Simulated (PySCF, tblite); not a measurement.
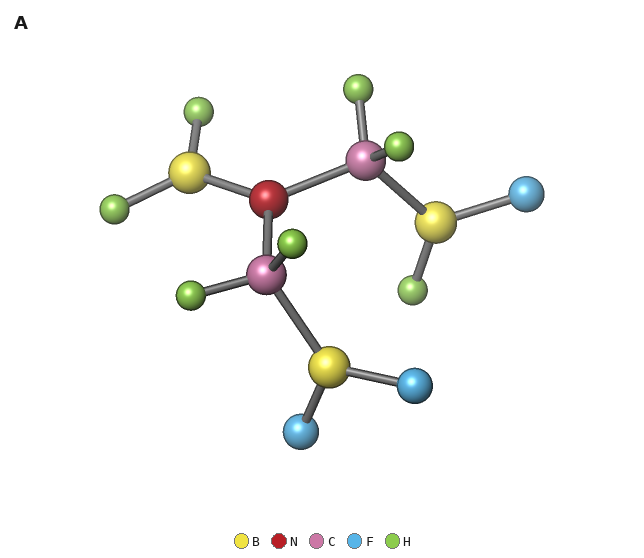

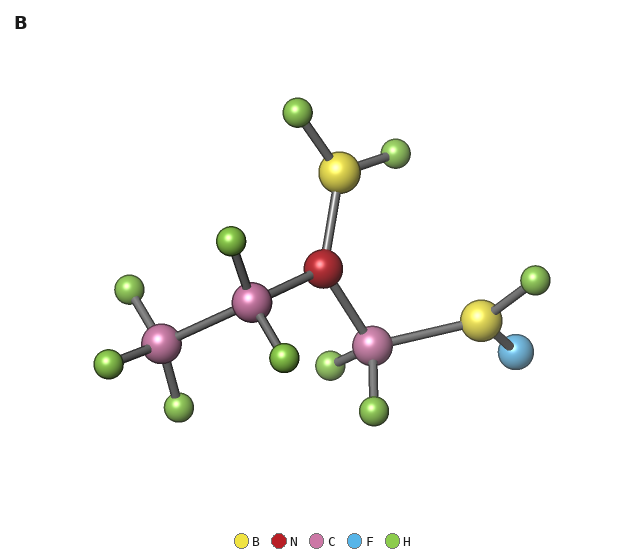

Two related species, optimised with GFN2-xTB; properties computed with PySCF 2.14.0. Both: charge 0, singlet.

Question. Identify both.

Answer. A is C2H7B3F3N (BN(CBF)CB(F)F), B is C3H10B2FN (BN(CC)CBF).

Compare them. With PBE0/pcSseg-1: dipole moment (D), HOMO–LUMO gap (eV), HOMO energy (Kohn–Sham orbital) (eV), shielding of N (ppm), Hirshfeld charge of N (e), IAO charge of N (e). With CAM-B3LYP/def2-SVPD: lowest vertical singlet excitation (eV), mean static polarisability (bohr³). With GFN2-xTB: mean N–B length (Å), mean N–C length (Å).

```json
{"quantity": "dipole moment (D)", "A": "1.72", "B": "2.48"}
{"quantity": "HOMO–LUMO gap (eV)", "A": "6.25", "B": "6.89"}
{"quantity": "HOMO energy (Kohn–Sham orbital) (eV)", "A": "−7.60", "B": "−7.50"}
{"quantity": "shielding of N (ppm)", "A": "127.3", "B": "105.7"}
{"quantity": "Hirshfeld charge of N (e)", "A": "−0.09", "B": "−0.09"}
{"quantity": "IAO charge of N (e)", "A": "−0.17", "B": "−0.18"}
{"quantity": "lowest vertical singlet excitation (eV)", "A": "5.18", "B": "5.90"}
{"quantity": "mean static polarisability (bohr³)", "A": "71.9", "B": "72.7"}
{"quantity": "mean N–B length (Å)", "A": "1.377", "B": "1.378"}
{"quantity": "mean N–C length (Å)", "A": "1.461", "B": "1.454"}
```

Each is one conformer, and GFN2-xTB frequency runs at these geometries show minima.

The geometry is semi-empirical. Around B such bond lengths and angles can be off by a tenth of an ångström or more and by several degrees, and values that hang on the shape move with them.

Wall time of the runs with 16 to 17 atoms in the input: PBE0/pcSseg-1 NMR shielding in PySCF (2 runs), 37 to 59 s each; TDDFT CAM-B3LYP/def2-SVPD in PySCF (2 runs), 88 s to 1.9 min each. They ran on one thread of Arm Neoverse N1. The times give a sense of scale, and aren't a controlled comparison. The hosts were shared with other jobs, which can slow a run.
